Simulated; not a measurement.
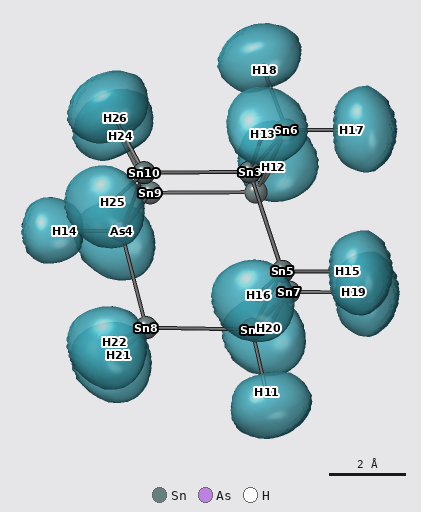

Figure 1: AsH$_{16}$Sn$_{9}$ (charge +1). Isosurface of the ELF at 0.9 (cyan), seen across its widest extent. Only the valence region is drawn (cores and ρ < 0.01 e/Å³ removed).

Geometry: r2SCAN-D4/def2-SVP; core potentials replace the inner electrons of Sn.

Level of theory: RKS PBE0-D4/def2-TZVP.

Input

```
crystal:
  periodic: [false, false, false]
  atoms:
    - {symbol: Sn, position_ang: [-1.649471, 1.561461, -1.655540]}
    - {symbol: Sn, position_ang: [1.561854, -1.652650, -1.648668]}
    - {symbol: Sn, position_ang: [-1.651338, -1.648725, 1.559772]}
    - {symbol: As, position_ang: [1.423772, 1.435131, 1.426006]}
    - {symbol: Sn, position_ang: [-3.290731, 0.010810, 0.005434]}
    - {symbol: Sn, position_ang: [0.012006, -3.292604, 0.014408]}
    - {symbol: Sn, position_ang: [0.012530, 0.006902, -3.292614]}
    - {symbol: Sn, position_ang: [-0.016961, 3.144756, -0.016122]}
    - {symbol: Sn, position_ang: [3.136136, -0.008811, -0.010003]}
    - {symbol: Sn, position_ang: [-0.009815, -0.012400, 3.137657]}
    - {symbol: H, position_ang: [-2.556646, 2.704212, -2.563856]}
    - {symbol: H, position_ang: [2.710008, -2.557493, -2.552556]}
    - {symbol: H, position_ang: [-2.560062, -2.550667, 2.706257]}
    - {symbol: H, position_ang: [2.297366, 2.308728, 2.300306]}
    - {symbol: H, position_ang: [-4.282048, -0.978000, -0.981243]}
    - {symbol: H, position_ang: [-4.254736, 1.011441, 1.006649]}
    - {symbol: H, position_ang: [-0.971643, -4.288846, -0.972182]}
    - {symbol: H, position_ang: [1.015324, -4.250199, 1.019124]}
    - {symbol: H, position_ang: [-0.975730, -0.980834, -4.283345]}
    - {symbol: H, position_ang: [1.015845, 1.005615, -4.256382]}
    - {symbol: H, position_ang: [1.216692, 4.063256, -0.770036]}
    - {symbol: H, position_ang: [-0.777153, 4.057776, 1.217729]}
    - {symbol: H, position_ang: [4.053915, 1.221445, -0.770338]}
    - {symbol: H, position_ang: [4.049638, -0.762777, 1.227359]}
    - {symbol: H, position_ang: [-0.763080, 1.216534, 4.062858]}
    - {symbol: H, position_ang: [1.230327, -0.771461, 4.043326]}
basis:
  gaussian: {orbitals: def2-TZVP, fitting: {mean_field: def2-universal-jkfit}, initial_orbitals: start.molden}
total_charge: 1
hamiltonian: {xc: pbe0, dispersion: d4}
scf: {omitted_lower_state_checks: [starts]}
output: {orbitals: {seedname: orbitals}}
```

Command:

```sh
dft run in.yaml --threads 2 --pin off --events-out ev --progress --plain --max-ram 32768MiB --backend cuda --devices 0, --max-vram 18GiB
```

> Describe the localisation domains.

At this value the surface marks out 16 regions around hydrogen nuclei.

Values along some short contacts:
Sn–As (2.66 Å): the ELF peaks at about 0.85 between the atoms; localised, covalent bonding. Sn–Sn (2.80 Å): the ELF peaks at about 0.75 between the atoms.

Run time: the PBE0-D4/def2-TZVP single point behind this (26 atoms in its input) took 12 s of wall time on one NVIDIA H100 GPU, with 2 threads of AMD EPYC 7R13. The host and GPU were shared, so the time is rough. The program was a development build.
